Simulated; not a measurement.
**Geometry relaxation, with input and output: Pt**

System: Pt (P-3m1, 9 atoms in the cell).
Method: DFT PBE, scalar-relativistic, plane waves, PAW.

The structure was built on a prototype by a generator; it need not be a known phase. The run did not end well. It belongs to a series of runs on one base structure; here: stacking ABACBCABC.

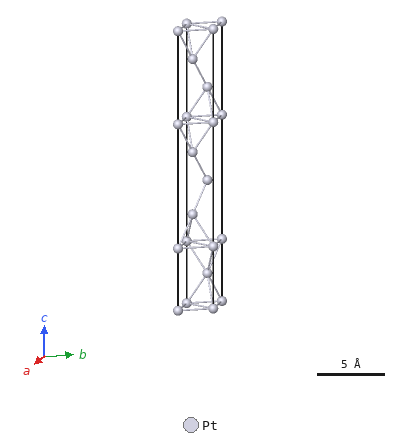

*The starting structure (ball-and-stick view of the cell of the calculation, seen slightly off an axis).*

## Outcome

| quantity | value |
| --- | --- |
| outcome | stopped at the time limit |
| space group (tolerance 0.01 Å) | P-3m1 (164) |
| final cell | a = 2.807 Å, b = 2.807 Å, c = 20.813 Å, α = 90.00°, β = 90.00°, γ = 120.00° |
| hardware | 1 thread of Intel Xeon @ 2.50GHz (Skylake/Cascade Lake), 189 GiB of memory available, shared host |
| wall time | 10 min |
| peak memory | 1.1 GiB |

The run was cut off by its time limit, so the output is incomplete.

## The input
```yaml
crystal:
  lattice:
    - [2.7588687708, 0.0, 0.0]
    - [-1.3794343854, 2.3892504412, 0.0]
    - [0.0, 0.0, 21.5102516872]
  atoms:
    - { symbol: Pt, position: [0.0, 0.0, 0.0] }
    - { symbol: Pt, position: [0.3333333333, 0.6666666667, 0.1111111111] }
    - { symbol: Pt, position: [0.0, 0.0, 0.2222222222] }
    - { symbol: Pt, position: [0.6666666667, 0.3333333333, 0.3333333333] }
    - { symbol: Pt, position: [0.3333333333, 0.6666666667, 0.4444444444] }
    - { symbol: Pt, position: [0.6666666667, 0.3333333333, 0.5555555556] }
    - { symbol: Pt, position: [0.0, 0.0, 0.6666666667] }
    - { symbol: Pt, position: [0.3333333333, 0.6666666667, 0.7777777778] }
    - { symbol: Pt, position: [0.6666666667, 0.3333333333, 0.8888888889] }
basis:
  ecutwfc: 420
kpoints:
  mp_grid: { grid: [18, 18, 3] }
hamiltonian:
  xc: pbe
scf:
  occupations: { method: gaussian, width: 0.1 }
output:
  forces: true
  stress: true
  eigenvalues: true
  populations: true
relax:
  adjacent_minimum: "off"
  f_tol: 0.01
  max_steps: 45
  cell: { stress_tol: 0.05 }
```

Command:
```bash
dft run input.yaml --threads 1 --pin off --max-ram 2560MiB --backend cpu --events-out ev --progress --plain --runs-dir out
```

## Output
```
Engine: dft, x86_64-unknown-linux-gnu
Pseudopotentials: kind: paw
Pseudopotential: Pt, paw, valence charge 18, recommended cutoff 420 eV (normal), Pt.paw
Functional definition: PBE
  parameter kappa = 0.804
  parameter beta = 0.06672455060314922
  exchange = pbe_x(kappa = kappa, mu = beta*pi^2/3)
  correlation = pbe_c(beta = beta)
Crystal: 9 atoms, lattice volume = 141.788 Å³
Basis set: ecut = 420 eV, 2753 PW (Γ), exchange–correlation on 40×40×288 points (8 copies of the dense FFT grid, shifted against one another)
Bands: 98, of which v1, the nominal top of the filled ones, is band 81 counted from 1 (80 counted from 0)
Symmetry: 12 space group operations
Space group: P-3m1 (ITA 164), of the structure as read, at distance tolerance 5.2e-5 Å
k-points: 101 of 972
Non-local potential: Pt, projectors of the file, l = 0: 3, l = 1: 2, l = 2: 2, l = 3: 1
PAW form: soft (Blöchl's): semilocal exchange-correlation on the pseudo side does not see the compensation charge
PAW one-centre angular grid: Pt, 590 points (default); XC on 64 Gauss nodes
Initial density: superposition of atomic densities (neutral atoms: chi_scale 0, normalization atom), corrected by the library's trained network
Initial wavefunctions: pseudopotential atomic-orbital guess
Functional: x = pbe(κ = 0.804, μ = 0.2195149727645171), c = pbe(β = 0.06672455060314922)
SCF iter   1: F=—  HF=-112706.956081 eV  |F-HF|=—  |Δ(HF+E_count)|=         —  Δρ=5.57e-3  dr2=5.55e-2  ethr=1.77e-3  ⟨swp⟩=5.4  Hψ=32832  notcnv=0  defer=298
preconditioner: auto → Kerker (q_TF=auto, 2.790 Å⁻¹)  [metal: Δε(μ)=0.001 eV  Ē_g=8.735 eV  σ=0.100 eV  W_gap=0.01  n_scr=60 (ndim 8)  ℏωp=29.6 eV  f_vac=0.000  D(μ)=15.79/eV (n_scr^D=180)]
SCF iter   2: F=—  HF=-112706.962457 eV  |F-HF|=—  |Δ(HF+E_count)|=   6.38e-3  Δρ=2.78e-3  dr2=1.65e-2  ethr=3.43e-5  ⟨swp⟩=1.8  Hψ=12972  notcnv=0  defer=318
SCF iter   3: F=—  HF=-112706.963633 eV  |F-HF|=—  |Δ(HF+E_count)|=   1.18e-3  Δρ=3.26e-4  dr2=6.40e-4  ethr=1.02e-5  ⟨swp⟩=1.0  Hψ=9117  notcnv=0  defer=318
SCF iter   4: F=—  HF=-112706.963673 eV  |F-HF|=—  |Δ(HF+E_count)|=   4.07e-5  Δρ=7.83e-5  dr2=8.09e-5  ethr=3.95e-7  ⟨swp⟩=1.0  Hψ=9117  notcnv=0  defer=318
SCF iter   5: F=—  HF=-112706.963547 eV  |F-HF|=—  |Δ(HF+E_count)|=   1.27e-4  Δρ=2.31e-5  dr2=6.68e-6  ethr=4.99e-8  ⟨swp⟩=1.0  Hψ=9117  notcnv=0  defer=318
SCF iter   6: F=—  HF=-112706.963547 eV  |F-HF|=—  |Δ(HF+E_count)|=   1.15e-7  Δρ=5.47e-6  dr2=4.80e-7  ethr=4.13e-9  ⟨swp⟩=1.0  Hψ=9117  notcnv=0  defer=318
SCF iter   7: F=-112706.963547 eV  HF=-112706.963547 eV  |F-HF|=1.82e-9  |Δ(HF+E_count)|=   3.22e-9  Δρ=1.77e-6  dr2=5.05e-9  ethr=6.17e-11  ⟨swp⟩=8.6  Hψ=35337  notcnv=0
SCF 1 converged in 7 iterations: F = -112706.963547 eV  dr2 = 5.05e-9
  greatest PAW one-centre occupation: 1.000 electrons in one spin orbital (limit 2), on the Pt atom at site 4 (counted from 0), in its partial waves of l = 0
relax step   1: F+E_penalty+E_count = -112706.96354680 eV  Δ(F+E_penalty+E_count) = +0.000e0 eV  max|allowed force component| = 1.286e-1 eV/Å  Δτ_max = 0.0000 Å  P = -0.625 GPa  Ω = 141.788 Å³  (7 SCF iters, dr2 threshold 1.00e-7 eV, accepted)
Crystal: 9 atoms, lattice volume = 139.115 Å³
Basis set: ecut = 420 eV, 2769 PW (Γ), exchange–correlation on 40×40×288 points (8 copies of the dense FFT grid, shifted against one another)
Initial density: handed on by an earlier stage of this run
Initial wavefunctions: those handed on with the density
iter 1 solved again at ethr=1.22e-4 eV; its pass at ethr=3.10e-3 eV (dr2=1.98e-1 eV) is discarded
SCF iter   1: F=—  HF=-112707.037950 eV  |F-HF|=—  |Δ(HF+E_count)|=         —  Δρ=1.27e-2  dr2=1.90e-1  ethr=1.22e-4  ⟨swp⟩=1.9  Hψ=41003  notcnv=0
preconditioner: auto → Kerker (q_TF=auto, 2.798 Å⁻¹)  [metal: Δε(μ)=0.001 eV  Ē_g=8.889 eV  σ=0.100 eV  W_gap=0.00  n_scr=60 (ndim 8)  ℏωp=29.9 eV  f_vac=0.000  D(μ)=18.74/eV (n_scr^D=272)]
SCF iter   2: F=—  HF=-112707.025964 eV  |F-HF|=—  |Δ(HF+E_count)|=   1.20e-2  Δρ=5.89e-3  dr2=5.32e-2  ethr=1.17e-4  ⟨swp⟩=1.0  Hψ=9898  notcnv=0
SCF iter   3: F=—  HF=-112707.023248 eV  |F-HF|=—  |Δ(HF+E_count)|=   2.72e-3  Δρ=6.87e-4  dr2=3.28e-3  ethr=3.28e-5  ⟨swp⟩=1.0  Hψ=9898  notcnv=0
SCF iter   4: F=—  HF=-112707.023345 eV  |F-HF|=—  |Δ(HF+E_count)|=   9.69e-5  Δρ=1.73e-4  dr2=1.25e-4  ethr=2.02e-6  ⟨swp⟩=1.0  Hψ=9898  notcnv=0
SCF iter   5: F=—  HF=-112707.023318 eV  |F-HF|=—  |Δ(HF+E_count)|=   2.66e-5  Δρ=3.92e-5  dr2=4.01e-5  ethr=7.74e-8  ⟨swp⟩=1.0  Hψ=9898  notcnv=0
SCF iter   6: F=-112707.023318 eV  HF=-112707.023318 eV  |F-HF|=1.48e-7  |Δ(HF+E_count)|=   1.92e-7  Δρ=1.13e-5  dr2=2.44e-7  ethr=5.56e-10  ⟨swp⟩=3.9  Hψ=34180  notcnv=0
SCF 2 converged in 6 iterations: F = -112707.023318 eV  dr2 = 2.44e-7
  greatest PAW one-centre occupation: 1.000 electrons in one spin orbital (limit 2), on the Pt atom at site 8 (counted from 0), in its partial waves of l = 0
relax step   2: F+E_penalty+E_count = -112707.02331789 eV  Δ(F+E_penalty+E_count) = -5.977e-2 eV  max|allowed force component| = 2.459e-1 eV/Å  Δτ_max = 0.0475 Å  P = +3.444 GPa  Ω = 139.115 Å³  energy of the carried Pulay correction = +1.192e-3 eV  (6 SCF iters, dr2 threshold 9.00e-7 eV, accepted)
Crystal: 9 atoms, lattice volume = 142.031 Å³
Basis set: ecut = 420 eV, 2829 PW (Γ), exchange–correlation on 40×40×288 points (8 copies of the dense FFT grid, shifted against one another)
iter 1 solved again at ethr=2.23e-5 eV; its pass at ethr=3.10e-3 eV (dr2=3.62e-2 eV) is discarded
SCF iter   1: F=—  HF=-112707.043032 eV  |F-HF|=—  |Δ(HF+E_count)|=         —  Δρ=3.02e-3  dr2=3.71e-2  ethr=2.23e-5  ⟨swp⟩=2.0  Hψ=39768  notcnv=0
preconditioner: auto → Kerker (q_TF=auto, 2.789 Å⁻¹)  [metal: Δε(μ)=0.003 eV  Ē_g=8.704 eV  σ=0.100 eV  W_gap=0.02  n_scr=60 (ndim 8)  ℏωp=29.6 eV  f_vac=0.000  D(μ)=19.04/eV (n_scr^D=272)]
SCF iter   2: F=—  HF=-112707.042180 eV  |F-HF|=—  |Δ(HF+E_count)|=   8.52e-4  Δρ=1.68e-3  dr2=1.31e-2  ethr=2.23e-5  ⟨swp⟩=1.0  Hψ=9898  notcnv=0
SCF iter   3: F=—  HF=-112707.041793 eV  |F-HF|=—  |Δ(HF+E_count)|=   3.87e-4  Δρ=1.57e-4  dr2=4.01e-4  ethr=8.06e-6  ⟨swp⟩=1.0  Hψ=9898  notcnv=0
SCF iter   4: F=—  HF=-112707.041727 eV  |F-HF|=—  |Δ(HF+E_count)|=   6.59e-5  Δρ=6.08e-5  dr2=4.51e-5  ethr=2.48e-7  ⟨swp⟩=1.0  Hψ=9898  notcnv=0
SCF iter   5: F=—  HF=-112707.041727 eV  |F-HF|=—  |Δ(HF+E_count)|=   3.60e-8  Δρ=1.45e-5  dr2=5.24e-6  ethr=2.78e-8  ⟨swp⟩=1.0  Hψ=9898  notcnv=0
SCF iter   6: F=-112707.041727 eV  HF=-112707.041727 eV  |F-HF|=1.42e-7  |Δ(HF+E_count)|=   5.12e-8  Δρ=4.87e-6  dr2=1.62e-7  ethr=5.56e-10  ⟨swp⟩=4.1  Hψ=28297  notcnv=0
SCF 3 converged in 6 iterations: F = -112707.041727 eV  dr2 = 1.62e-7
  greatest PAW one-centre occupation: 1.000 electrons in one spin orbital (limit 2), on the Pt atom at site 7 (counted from 0), in its partial waves of l = 0
relax step   3: F+E_penalty+E_count = -112707.04172686 eV  Δ(F+E_penalty+E_count) = -1.841e-2 eV  max|allowed force component| = 2.111e-2 eV/Å  Δτ_max = 0.0257 Å  P = -1.842 GPa  Ω = 142.031 Å³  energy of the carried Pulay correction = -1.074e-4 eV  (6 SCF iters, dr2 threshold 9.00e-7 eV, accepted)
Crystal: 9 atoms, lattice volume = 140.897 Å³
Basis set: ecut = 420 eV, 2781 PW (Γ), exchange–correlation on 40×40×288 points (8 copies of the dense FFT grid, shifted against one another)
iter 1 solved again at ethr=7.11e-7 eV; its pass at ethr=3.10e-3 eV (dr2=1.15e-3 eV) is discarded
SCF iter   1: F=—  HF=-112707.049179 eV  |F-HF|=—  |Δ(HF+E_count)|=         —  Δρ=1.01e-3  dr2=9.41e-4  ethr=7.11e-7  ⟨swp⟩=2.4  Hψ=38762  notcnv=0
preconditioner: auto → Kerker (q_TF=auto, 2.793 Å⁻¹)  [metal: Δε(μ)=0.001 eV  Ē_g=8.779 eV  σ=0.100 eV  W_gap=0.00  n_scr=60 (ndim 8)  ℏωp=29.7 eV  f_vac=0.000  D(μ)=18.69/eV (n_scr^D=272)]
SCF iter   2: F=—  HF=-112707.049058 eV  |F-HF|=—  |Δ(HF+E_count)|=   1.21e-4  Δρ=5.03e-4  dr2=2.62e-4  ethr=5.81e-7  ⟨swp⟩=1.0  Hψ=9898  notcnv=0
SCF iter   3: F=—  HF=-112707.048975 eV  |F-HF|=—  |Δ(HF+E_count)|=   8.23e-5  Δρ=7.56e-5  dr2=1.19e-5  ethr=1.62e-7  ⟨swp⟩=1.0  Hψ=9898  notcnv=0
iter 4 did not close the SCF: its close was put off for the readings that it lacked (scf_convergence_deferred on its scf_iter line)
SCF iter   4: F=-112707.048974 eV  HF=-112707.048974 eV  |F-HF|=5.41e-7  |Δ(HF+E_count)|=   1.09e-6  Δρ=1.56e-5  dr2=7.60e-7  ethr=7.37e-9  ⟨swp⟩=1.0  Hψ=9898  notcnv=0
iter 5 did not close the SCF: its close was put off for the readings that it lacked (scf_convergence_deferred on its scf_iter line)
SCF iter   5: F=-112707.048974 eV  HF=-112707.048974 eV  |F-HF|=1.50e-7  |Δ(HF+E_count)|=   1.31e-8  Δρ=4.93e-6  dr2=1.73e-7  ethr=4.69e-10  ⟨swp⟩=1.3  Hψ=9949  notcnv=0
```

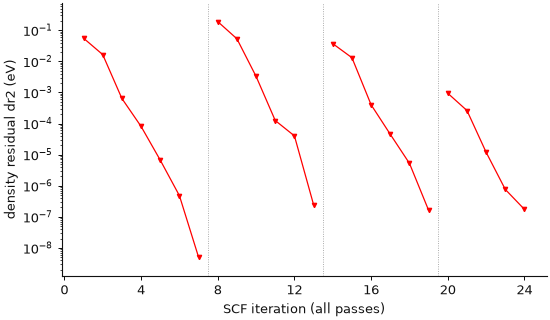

*Convergence of the self-consistent field: density residual dr2 against the SCF iteration. Dotted lines part the SCF passes that the log prints in full.*

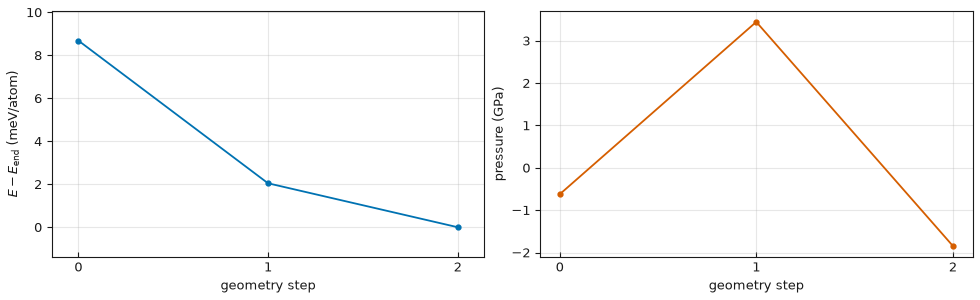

*Progress of the relaxation, step by step (the first geometry is step 0 here and step 1 in the log).*

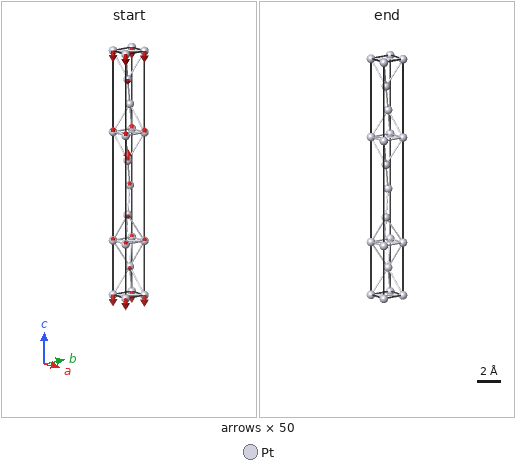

*Before (left) and after (right) the relaxation, at one scale (ball-and-stick view of the cell of the calculation, seen slightly off an axis). The red arrows give the displacements (without the part carried along by the change of the cell), magnified 50 times.*

The run was cut off at its time limit before the relaxation converged, so the last structure is only a point on the way. Over 2 geometry steps the energy falls by 8.7 meV per atom. The largest force component goes from 0.13 to 0.021 eV/Å. Pressure: −0.62 GPa at the start and −1.84 GPa at the end. The largest moves relative to the cell, 0.021 Å, are those of Pt1 and Pt6. The volume changes by +0.2 %, with a = b 2.759 → 2.807 Å (+1.7 %), c 21.510 → 20.813 Å (−3.2 %). Distances before and after: Pt1–Pt9 2.872 → 2.815 Å, Pt7–Pt8 2.872 → 2.816 Å, Pt1–Pt1 2.759 → 2.807 Å, Pt1–Pt2 2.872 → 2.836 Å. The space group stays P-3m1 (No. 164). (Atoms are counted from 1 in the order of the input.)

## Trajectory as extended XYZ (Å, eV, eV/Å), 3 frames, from step=1 to step=3
```
9
Lattice="2.7589 0.0000 0.0000 -1.3794 2.3893 0.0000 0.0000 0.0000 21.5103" Properties=species:S:1:pos:R:3:forces:R:3 step=1 energy=-112706.96355 pressure_GPa=-0.62
Pt    0.0000    0.0000    0.0000    0.0000   0.0000  -0.1177
Pt    0.0000    1.5928    2.3900    0.0000   0.0000   0.0004
Pt    0.0000    0.0000    4.7801    0.0000   0.0000   0.1286
Pt    1.3794    0.7964    7.1701    0.0000   0.0000  -0.1286
Pt    0.0000    1.5928    9.5601    0.0000   0.0000  -0.0004
Pt    1.3794    0.7964   11.9501    0.0000   0.0000   0.1177
Pt    0.0000    0.0000   14.3402    0.0000   0.0000  -0.0158
Pt    0.0000    1.5928   16.7302    0.0000   0.0000   0.0000
Pt    1.3794    0.7964   19.1202    0.0000   0.0000   0.0158
9
Lattice="2.7849 0.0000 0.0000 -1.3925 2.4118 0.0000 0.0000 0.0000 20.7113" Properties=species:S:1:pos:R:3:forces:R:3 step=2 energy=-112707.02332 pressure_GPa=3.44
Pt    0.0000    0.0000   -0.0457    0.0000   0.0000   0.2140
Pt    0.0000    1.6079    2.2878    0.0000   0.0000  -0.0019
Pt    0.0000    0.0000    4.6204    0.0000   0.0000  -0.2459
Pt    1.3925    0.8039    6.8859    0.0000   0.0000   0.2459
Pt    0.0000    1.6079    9.2185    0.0000   0.0000   0.0019
Pt    1.3925    0.8039   11.5520    0.0000   0.0000  -0.2140
Pt    0.0000    0.0000   13.8257    0.0000   0.0000   0.0506
Pt    0.0000    1.6079   16.1088    0.0000   0.0000   0.0000
Pt    1.3925    0.8039   18.3919    0.0000   0.0000  -0.0506
9
Lattice="2.8071 0.0000 0.0000 -1.4036 2.4310 0.0000 0.0000 0.0000 20.8128" Properties=species:S:1:pos:R:3:forces:R:3 step=3 energy=-112707.04173 pressure_GPa=-1.84
Pt    0.0000    0.0000   -0.0211    0.0000   0.0000  -0.0135
Pt    0.0000    1.6207    2.3057    0.0000   0.0000  -0.0007
Pt    0.0000    0.0000    4.6322    0.0000   0.0000   0.0211
Pt    1.4036    0.8103    6.9305    0.0000   0.0000  -0.0211
Pt    0.0000    1.6207    9.2570    0.0000   0.0000   0.0007
Pt    1.4036    0.8103   11.5837    0.0000   0.0000   0.0135
Pt    0.0000    0.0000   13.8850    0.0000   0.0000  -0.0100
Pt    0.0000    1.6207   16.1877    0.0000   0.0000   0.0000
Pt    1.4036    0.8103   18.4904    0.0000   0.0000   0.0100
```
